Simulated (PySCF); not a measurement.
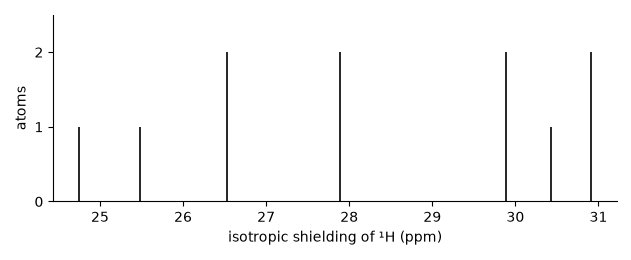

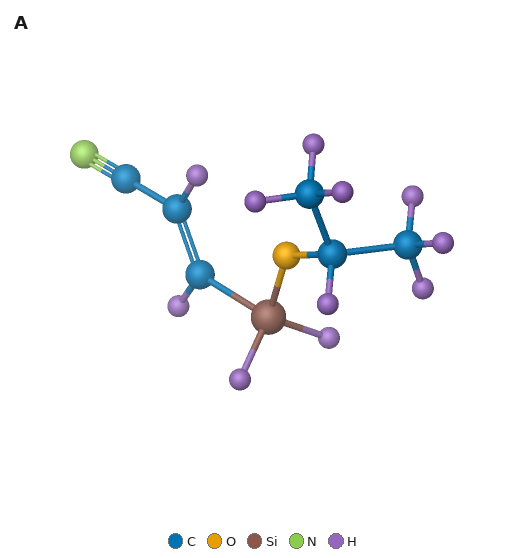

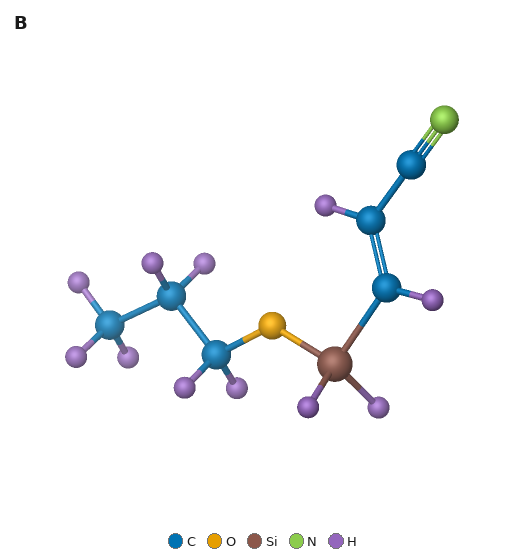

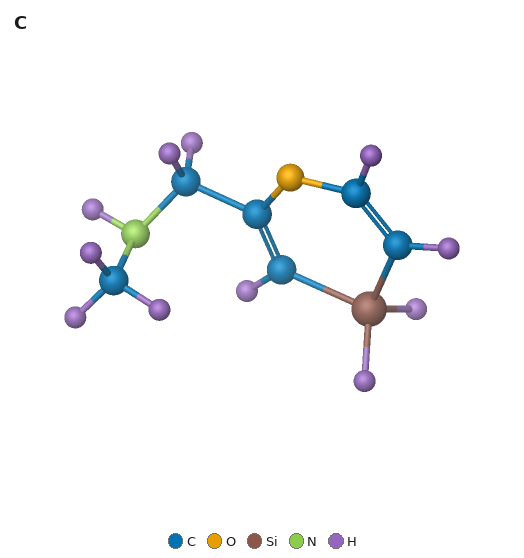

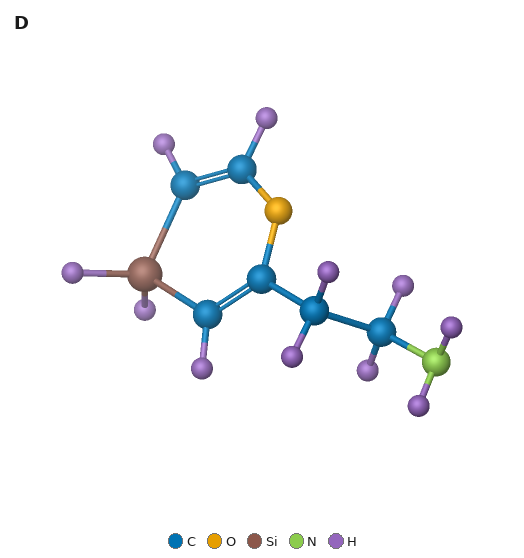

The sticks are computed shieldings of one of the molecules, for one fixed geometry (GFN2-xTB) with near-equal lines merged to their mean. Low shielding means a high chemical shift. Method: GIAO PBE0/pcSseg-1 NMR shielding, non-relativistic, gas phase (PySCF 2.14.0).

**Match the spectrum to a structure.**

B, `CCCO[SiH2]/C=C/C#N`. Its 11 H atoms give lines at 24.75, 25.48, 26.53 (2 atoms), 27.89 (2 atoms), 29.88 (2 atoms), 30.43, 30.91 (2 atoms) ppm.

The geometry is semi-empirical. Around Si such bond lengths and angles can be off by a tenth of an ångström or more and by several degrees, and values that hang on the shape move with them.

Timing: 4 timed runs behind this (PBE0/pcSseg-1 NMR shielding; inputs of 20 atoms) needed 30 to 43 s of wall time each, on one thread of Intel Xeon 6975P-C. The hosts were shared with other jobs, which can slow a run.
